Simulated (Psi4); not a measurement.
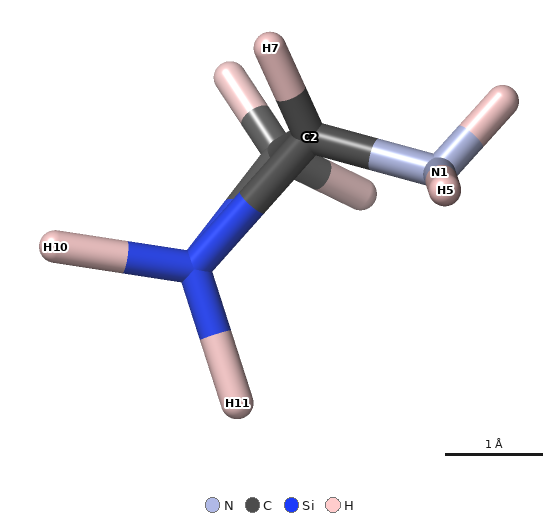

**Figure 1.** The input geometry (stick view, seen at a tilt; atoms are numbered from 1 in the order of the input).

**Molecular dynamics, with input and output: C2H7NSi (part 1 of 2)**

The run: molecular dynamics of C2H7NSi. Method and program: r2SCAN/aug-cc-pVDZ, RKS (Psi4 1.11).

The geometry comes from this level: PBE0-D4/def2-TZVP (4 decimals).

Input file (run_ase.py):
```python
import numpy as np
from ase.calculators.psi4 import Psi4
from ase.io import read
from ase import units
from ase.md.velocitydistribution import MaxwellBoltzmannDistribution, Stationary
from ase.md.verlet import VelocityVerlet

a = read('c2h7nsi.sdf')
calc = Psi4(atoms=a, method='r2scan', basis='aug-cc-pVDZ', memory='1600MB', num_threads=1, charge=0, multiplicity=1, label='c2h7nsi', reference='rks')
a.calc = calc

MaxwellBoltzmannDistribution(a, temperature_K=1000.0, rng=np.random.default_rng(647))
Stationary(a)
dyn = VelocityVerlet(a, 0.25 * units.fs)
def show():
    ep, ek = a.get_potential_energy(), a.get_kinetic_energy()
    print(f'step {dyn.nsteps:3d}  Epot {ep:14.6f}  Ekin {ek:9.6f}  Etot {ep + ek:14.6f} eV  T {a.get_temperature():7.1f} K')
dyn.attach(show)
dyn.run(15)
```

File c2h7nsi.sdf:
```

     RDKit          3D

 11 11  0  0  0  0  0  0  0  0999 V2000
   -1.3372    0.8261   -0.3142 N   0  0  0  0  0  0  0  0  0  0  0  0
    0.0481    0.5874   -0.0151 C   0  0  1  0  0  0  0  0  0  0  0  0
    0.2961   -0.5197    1.0252 C   0  0  0  0  0  0  0  0  0  0  0  0
    0.8450   -0.9559   -0.6851 Si  0  0  0  0  0  4  0  0  0  0  0  0
   -1.4504    1.2883   -1.2060 H   0  0  0  0  0  0  0  0  0  0  0  0
   -1.7740    1.4015    0.3975 H   0  0  0  0  0  0  0  0  0  0  0  0
    0.7014    1.4542    0.1186 H   0  0  0  0  0  0  0  0  0  0  0  0
    1.0251   -0.3117    1.8013 H   0  0  0  0  0  0  0  0  0  0  0  0
   -0.6079   -0.9970    1.3906 H   0  0  0  0  0  0  0  0  0  0  0  0
    2.2887   -0.9399   -1.0055 H   0  0  0  0  0  0  0  0  0  0  0  0
    0.0303   -1.8901   -1.4868 H   0  0  0  0  0  0  0  0  0  0  0  0
  2  1  1  0
  3  2  1  0
  4  3  1  0
  4  2  1  0
  5  1  1  0
  6  1  1  0
  2  7  1  1
  8  3  1  0
  9  3  1  0
 10  4  1  0
 11  4  1  0
M  END
$$$$
```

Run on 1 thread of Intel Xeon (Granite Rapids), 64 GiB of memory available, shared host.

Launched with:
```bash
python run_ase.py
```

Log:
```
gradient() will perform analytic gradient computation.

   => Loading Basis Set <=

    Name: AUG-CC-PVDZ
    Role: ORBITAL
    Keyword: BASIS

         ---------------------------------------------------------
                                   SCF
                              RKS Reference
                        1 Threads,   1525 MiB Core
         ---------------------------------------------------------

  ==> Geometry <==

    Molecular point group: c1
    Full point group: C1

    Geometry (in Angstrom), charge = 0, multiplicity = 1:

       Center              X                  Y                   Z               Mass
    ------------   -----------------  -----------------  -----------------  -----------------
         N           -1.460557980589     0.995224015963    -0.125683485195    14.003074004430
         C           -0.108638655573     0.760191215160     0.110878910748    12.000000000000
         C            0.221390122190    -0.270258485493     1.193746004396    12.000000000000
         SI           0.705076484856    -0.751133790812    -0.538591238865    27.976926534650
         H           -1.414265689425     1.390339936772    -1.081681553659     1.007825032230
         H           -1.995909838485     1.647022151518     0.516143319919     1.007825032230
         H            0.468044613157     1.649667198087     0.137111540684     1.007825032230
         H            0.985121874446    -0.131536263913     1.960114333491     1.007825032230
         H           -0.626973346645    -0.864206000909     1.605252683316     1.007825032230
         H            2.115597532930    -0.750757323768    -0.684672219237     1.007825032230
         H           -0.153339262331    -1.750812690973    -1.288788683958     1.007825032230

  Running in c1 symmetry.

  Rotational constants: A =      0.37467  B =      0.15758  C =      0.12836 [cm^-1]
  Rotational constants: A =  11232.21278  B =   4724.00054  C =   3848.04315 [MHz]
  Nuclear repulsion =  166.906950813181822

  Charge       = 0
  Multiplicity = 1
  Electrons    = 40
  Nalpha       = 20
  Nbeta        = 20

  ==> Algorithm <==

  SCF Algorithm Type is DF.
  DIIS enabled.
  MOM disabled.
  Fractional occupation disabled.
  Guess Type is SAD.
  Energy threshold   = 1.00e-08
  Density threshold  = 1.00e-08
  Integral threshold = 1.00e-12

  ==> Primary Basis <==

  Basis Set: AUG-CC-PVDZ
    Blend: AUG-CC-PVDZ
    Number of shells: 73
    Number of basis functions: 159
    Number of Cartesian functions: 167
    Spherical Harmonics?: true
    Max angular momentum: 2

  ==> DFT Potential <==

   => LibXC <=

    Version 7.1.2

   => Composite Functional: R2SCAN <=

    r2SCAN Meta-GGA XC Functional  (0.1021/acs.jpclett.0c02405)

    Deriv               =              1
    GGA                 =           TRUE
    Meta                =           TRUE

    Exchange Hybrid     =          FALSE
    MP2 Hybrid          =          FALSE

   => Exchange Functionals <=

    1.0000   XC_MGGA_X_R2SCAN

   => Correlation Functionals <=

    1.0000   XC_MGGA_C_R2SCAN

   => LibXC Density Thresholds  <==

    XC_MGGA_C_R2SCAN:  1.00E-15
    XC_MGGA_X_R2SCAN:  1.00E-11

   => Molecular Quadrature <=

    Radial Scheme          =       TREUTLER
    Pruning Scheme         =           NONE
    Nuclear Scheme         =       TREUTLER

    Blocking Scheme        =         OCTREE
    BS radius alpha        =              1
    Pruning alpha          =              1
    Radial Points          =             75
    Spherical Points       =            302
    Total Points           =         237552
    Total Blocks           =           1820
    Max Points             =            256
    Max Functions          =            159
    Weights Tolerance      =       1.00E-15

   => Loading Basis Set <=

    Name: (AUG-CC-PVDZ AUX)
    Role: JKFIT
    Keyword: DF_BASIS_SCF

  ==> Integral Setup <==

  DFHelper Memory: AOs need 0.122 GiB; user supplied 0.122 GiB.
  SCF_SUBTYPE=INCORE selected. In-core MEM_DF algorithm will be used.
  Using in-core AOs.

  ==> MemDFJK: Density-Fitted J/K Matrices <==

    J tasked:                   Yes
    K tasked:                    No
    wK tasked:                   No
    Memory [MiB]:               124
    Algorithm:                 Core
    Schwarz Cutoff:           1E-12
    Mask sparsity (%):       0.0396
    Fitting Condition:        1E-10

   => Auxiliary Basis Set <=

  Basis Set: (AUG-CC-PVDZ AUX)
    Blend: AUG-CC-PVDZ-JKFIT
    Number of shells: 208
    Number of basis functions: 610
    Number of Cartesian functions: 698
    Spherical Harmonics?: true
    Max angular momentum: 3

  Cached 33.4% of DFT collocation blocks in 0.877 [GiB].

  Minimum eigenvalue in the overlap matrix is 5.2748407655E-05.
  Reciprocal condition number of the overlap matrix is 4.0209802240E-06.
    Using symmetric orthogonalization.

  ==> Pre-Iterations <==

  SCF Guess: Superposition of Atomic Densities via on-the-fly atomic UHF (no occupation information).

   -------------------------
    Irrep   Nso     Nmo
   -------------------------
     A        159     159
   -------------------------
    Total     159     159
   -------------------------

  ==> Iterations <==

                           Total Energy        Delta E     RMS |[F,P]|

   @DF-RKS iter SAD:  -424.13357171466373   -4.24134e+02   0.00000e+00
   @DF-RKS iter   1:  -423.76320559312626    3.70366e-01   7.31771e-03 ADIIS/DIIS
   @DF-RKS iter   2:  -418.47327009375499    5.28994e+00   1.70025e-02 ADIIS/DIIS
   @DF-RKS iter   3:  -424.44636467957247   -5.97309e+00   1.69108e-03 ADIIS/DIIS
   @DF-RKS iter   4:  -424.47513890476176   -2.87742e-02   1.33443e-03 ADIIS/DIIS
   @DF-RKS iter   5:  -424.49950824195673   -2.43693e-02   3.44702e-04 ADIIS/DIIS
   @DF-RKS iter   6:  -424.50127913968089   -1.77090e-03   1.17349e-04 ADIIS/DIIS
   @DF-RKS iter   7:  -424.50147474437540   -1.95605e-04   2.73924e-05 DIIS
   @DF-RKS iter   8:  -424.50148400348485   -9.25911e-06   9.52864e-06 DIIS
   @DF-RKS iter   9:  -424.50148501291295   -1.00943e-06   2.93485e-06 DIIS
   @DF-RKS iter  10:  -424.50148513437716   -1.21464e-07   4.06460e-07 DIIS
   @DF-RKS iter  11:  -424.50148513681427   -2.43710e-09   1.06209e-07 DIIS
   @DF-RKS iter  12:  -424.50148513701487   -2.00600e-10   2.13149e-08 DIIS
   @DF-RKS iter  13:  -424.50148513702220   -7.33280e-12   3.95303e-09 DIIS
  Energy and wave function converged.

  ==> Post-Iterations <==

   Electrons on quadrature grid:
      Ntotal   =   40.0000114014 ; deviation = 1.140e-05

    Orbital Energies [Eh]
    ---------------------

    Doubly Occupied:

       1A    -65.831604     2A    -14.167340     3A    -10.068030
       4A    -10.035215     5A     -5.200473     6A     -3.543246
       7A     -3.541947     8A     -3.541020     9A     -0.866730
      10A     -0.716955    11A     -0.550001    12A     -0.482677
      13A     -0.456111    14A     -0.447984    15A     -0.397540
      16A     -0.350581    17A     -0.320053    18A     -0.262228
      19A     -0.243159    20A     -0.192117

    Virtual:

      21A     -0.013670    22A     -0.001692    23A      0.017458
      24A      0.025177    25A      0.029581    26A      0.036633
      27A      0.045760    28A      0.053680    29A      0.066592
      30A      0.070048    31A      0.071560    32A      0.088932
      33A      0.092645    34A      0.099453    35A      0.104126
      36A      0.110501    37A      0.119347    38A      0.127611
      39A      0.133024    40A      0.135394    41A      0.142252
      42A      0.143647    43A      0.152980    44A      0.157742
      45A      0.172937    46A      0.179892    47A      0.197739
      48A      0.219378    49A      0.228683    50A      0.246229
      51A      0.260007    52A      0.282967    53A      0.292072
      54A      0.296690    55A      0.302765    56A      0.307336
      57A      0.328169    58A      0.332113    59A      0.337957
      60A      0.345698    61A      0.359748    62A      0.374603
      63A      0.380492    64A      0.382787    65A      0.395883
      66A      0.409833    67A      0.421937    68A      0.434458
      69A      0.450915    70A      0.454678    71A      0.468175
      72A      0.476488    73A      0.477919    74A      0.489415
      75A      0.508948    76A      0.534104    77A      0.535681
      78A      0.558095    79A      0.564563    80A      0.591729
      81A      0.597658    82A      0.609642    83A      0.616441
      84A      0.634780    85A      0.653522    86A      0.660009
      87A      0.674866    88A      0.691910    89A      0.711600
      90A      0.721542    91A      0.726354    92A      0.743556
      93A      0.765268    94A      0.775429    95A      0.792180
      96A      0.804858    97A      0.848882    98A      0.852551
      99A      0.865289   100A      0.883802   101A      0.907133
     102A      0.927501   103A      0.943242   104A      0.991451
     105A      1.026047   106A      1.033697   107A      1.047451
     108A      1.098732   109A      1.099656   110A      1.144508
     111A      1.156814   112A      1.208550   113A      1.250647
     114A      1.327654   115A      1.354463   116A      1.430471
     117A      1.440184   118A      1.491208   119A      1.549818
     120A      1.598388   121A      1.649772   122A      1.681429
     123A      1.709178   124A      1.719153   125A      1.724176
     126A      1.775925   127A      1.805069   128A      1.820457
     129A      1.835001   130A      1.860250   131A      1.877107
     132A      1.881981   133A      1.918831   134A      1.958932
     135A      2.003675   136A      2.048728   137A      2.049946
     138A      2.097413   139A      2.108092   140A      2.156782
     141A      2.171119   142A      2.182754   143A      2.232520
     144A      2.261803   145A      2.270527   146A      2.304849
     147A      2.371881   148A      2.402281   149A      2.470011
     150A      2.530125   151A      2.584136   152A      2.636857
     153A      2.707478   154A      2.757049   155A      2.891281
     156A      2.981630   157A      3.059683   158A      3.200024
     159A      3.305439

    Final Occupation by Irrep:
              A
    DOCC [    20 ]
    NA   [    20 ]
    NB   [    20 ]

  @DF-RKS Final Energy:  -424.50148513702220

   => Energetics <=

    Nuclear Repulsion Energy =            166.9069508131818225
    One-Electron Energy =                -913.8202765849358684
    Two-Electron Energy =                 363.6225677704959480
    DFT Exchange-Correlation Energy =     -41.2107271357641878
    Empirical Dispersion Energy =           0.0000000000000000
    VV10 Nonlocal Energy =                  0.0000000000000000
    Total Energy =                       -424.5014851370222004

Computation Completed

Properties will be evaluated at   0.000000,   0.000000,   0.000000 [a0]

Properties computed using the SCF density matrix

 Multipole Moments:

 ------------------------------------------------------------------------------------
     Multipole            Electronic (a.u.)      Nuclear  (a.u.)        Total (a.u.)
 ------------------------------------------------------------------------------------

 L = 1.  Multiply by 2.5417464519 to convert [e a0] to [Debye]
 Dipole X            :          0.6958239           -0.5632336            0.1325903
 Dipole Y            :         -0.6203561            1.0960571            0.4757009
 Dipole Z            :         -1.1239140            1.0793495           -0.0445645
 Magnitude           :                                                    0.4958403

 ------------------------------------------------------------------------------------

	total time  =         38 seconds =       0.63 minutes

         ------------------------------------------------------------
                                   SCF GRAD
         ------------------------------------------------------------

  ==> Geometry <==

    Molecular point group: c1
    Full point group: C1

    Geometry (in Angstrom), charge = 0, multiplicity = 1:

       Center              X                  Y                   Z               Mass
    ------------   -----------------  -----------------  -----------------  -----------------
         N           -1.460557980589     0.995224015963    -0.125683485195    14.003074004430
         C           -0.108638655573     0.760191215160     0.110878910748    12.000000000000
         C            0.221390122190    -0.270258485493     1.193746004396    12.000000000000
         SI           0.705076484856    -0.751133790812    -0.538591238865    27.976926534650
         H           -1.414265689425     1.390339936772    -1.081681553659     1.007825032230
         H           -1.995909838485     1.647022151518     0.516143319919     1.007825032230
         H            0.468044613157     1.649667198087     0.137111540684     1.007825032230
         H            0.985121874446    -0.131536263913     1.960114333491     1.007825032230
         H           -0.626973346645    -0.864206000909     1.605252683316     1.007825032230
         H            2.115597532930    -0.750757323768    -0.684672219237     1.007825032230
         H           -0.153339262331    -1.750812690973    -1.288788683958     1.007825032230

  Nuclear repulsion =  166.906950813181822

  ==> Basis Set <==

  Basis Set: AUG-CC-PVDZ
    Blend: AUG-CC-PVDZ
    Number of shells: 73
    Number of basis functions: 159
    Number of Cartesian functions: 167
    Spherical Harmonics?: true
    Max angular momentum: 2

  ==> DFJKGrad: Density-Fitted SCF Gradients <==

    Gradient:                    1
    J tasked:                  Yes
    K tasked:                   No
    wK tasked:                  No
    Integrals threads:           1
    Memory [MiB]:             1144
    Schwarz Cutoff:          1E-12
    Fitting Condition:       1E-10

   => Auxiliary Basis Set <=

  Basis Set: (AUG-CC-PVDZ AUX)
    Blend: AUG-CC-PVDZ-JKFIT
    Number of shells: 208
    Number of basis functions: 610
    Number of Cartesian functions: 698
    Spherical Harmonics?: true
    Max angular momentum: 3

  ==> DFT Potential <==

   => LibXC <=

    Version 7.1.2

   => Composite Functional: R2SCAN <=

    r2SCAN Meta-GGA XC Functional  (0.1021/acs.jpclett.0c02405)

    Deriv               =              1
    GGA                 =           TRUE
    Meta                =           TRUE

    Exchange Hybrid     =          FALSE
    MP2 Hybrid          =          FALSE

   => Exchange Functionals <=

    1.0000   XC_MGGA_X_R2SCAN

   => Correlation Functionals <=

    1.0000   XC_MGGA_C_R2SCAN

   => LibXC Density Thresholds  <==

    XC_MGGA_C_R2SCAN:  1.00E-15
    XC_MGGA_X_R2SCAN:  1.00E-11

   => Molecular Quadrature <=

    Radial Scheme          =       TREUTLER
    Pruning Scheme         =           NONE
    Nuclear Scheme         =       TREUTLER

    Blocking Scheme        =         OCTREE
    BS radius alpha        =              1
    Pruning alpha          =              1
    Radial Points          =             75
    Spherical Points       =            302
    Total Points           =         237552
    Total Blocks           =           1820
    Max Points             =            256
    Max Functions          =            159
    Weights Tolerance      =       1.00E-15

  -Total Gradient:
     Atom            X                  Y                   Z
    ------   -----------------  -----------------  -----------------
       1        0.048297833026    -0.015035801476     0.029088403641
       2       -0.013800140124     0.000969029599    -0.036169489078
       3        0.013621618811     0.020251651114    -0.013934812179
       4        0.021887609498     0.024910144351     0.007922860720
       5        0.022553241836    -0.001081893434    -0.012795940986
       6       -0.024301072762     0.015345281685     0.015222321421
       7       -0.025807438587    -0.020019899139    -0.004814128053
       8       -0.003253442260    -0.007126685442     0.003059904933
       9       -0.004535947667    -0.012174785803     0.006996349268
      10       -0.027588373023    -0.000727145313     0.010734210019
      11       -0.007629191062    -0.005364078713    -0.004941031100

	total time  =          5 seconds =       0.08 minutes
```

Run time: the Psi4 run behind this (11 atoms in its input) took 11 min of wall time on one thread of Intel Xeon 6975P-C (Granite Rapids). The machine was shared, so the time is rough.
